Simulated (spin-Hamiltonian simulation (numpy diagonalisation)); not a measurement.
# Energy levels of V³⁺ in a magnetic field

Levels of a spin Hamiltonian for V³⁺ with the field along y. Spin S = 1; g = 1.9149; no zero-field splitting.

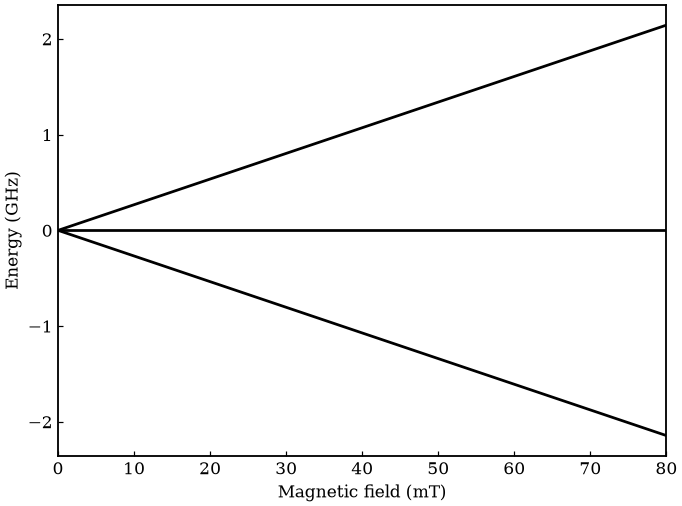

The diagram has 3 levels: 2S + 1 = 3 for the electron spin; the nucleus is left out. At zero field they coincide.

Values given without a source come from calculations.
